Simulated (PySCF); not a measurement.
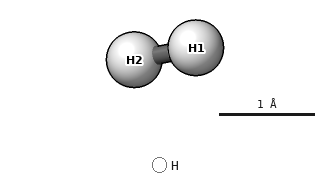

The input geometry (ball-and-stick view, seen at a tilt; atoms are numbered from 1 in the order of the input). Bond lengths as drawn: H–H 0.76 Å.

Frequency calculation, with input and output: H2

- system: H2
- method: RKS-based PBE0, H def2-SVP; non-relativistic Hamiltonian; density fitting (PySCF 2.14.0)

Input
```python
from pyscf import gto, scf, dft
mol = gto.M(atom='''
H     -0.000000     0.000000    -0.380402
H      0.000000    -0.000000     0.380402''',
    basis={'H': 'def2-SVP'},
    charge=0, spin=0)
mf = dft.RKS(mol, xc='PBE0')
mf.grids.atom_grid = (75, 302)
aux = {'H': 'def2-universal-JKFIT'}
mf = mf.density_fit(auxbasis=aux)
mf.conv_tol = 1e-09
mf.diis_space = 10
mf.max_cycle = 60
mf.verbose = 4
mf.kernel()
```

The script is an equivalent of the set-up of the self-consistent field. The run itself was carried out by a driver, which started from the orbitals of the step before it where there was one and computed the further properties.

Hardware: 2 threads of Arm Neoverse V2, 24 GiB of memory available, shared host.

Launched with:
```bash
OMP_NUM_THREADS=2 python axn.py task.json out
```

Log
```
init E= -1.16379931744334
  HOMO = -0.433704595837908  LUMO = 0.0855874938768326  gap/eV = 14.13066
cycle= 1 E= -1.16379931744334  delta_E= -3.11e-15  |g|= 3.19e-12  |ddm|= 2.22e-11
  HOMO = -0.433704595831698  LUMO = 0.0855874938795468  gap/eV = 14.13066
Extra cycle  E= -1.16379931744334  delta_E= 4.44e-16  |g|= 4.87e-13  |ddm|= 5.42e-12
converged SCF energy = -1.16379931744334
```

Key numbers

| quantity | value |
| --- | --- |
| outcome | converged |
| total energy | −1.163799 hartree |
| HOMO | −11.80 eV |
| LUMO | 2.33 eV |
| zero-point energy | 0.009995 hartree |
| dipole moment | 0.00 D |
| wavenumbers, lowest and highest | 4387 cm⁻¹ |
| peak memory | 0.26 GiB |

The PySCF run behind this (2 atoms in its input) took 0.5 s of wall time on 2 threads of Arm Neoverse V2. The machine was shared with other jobs, which can slow a run.
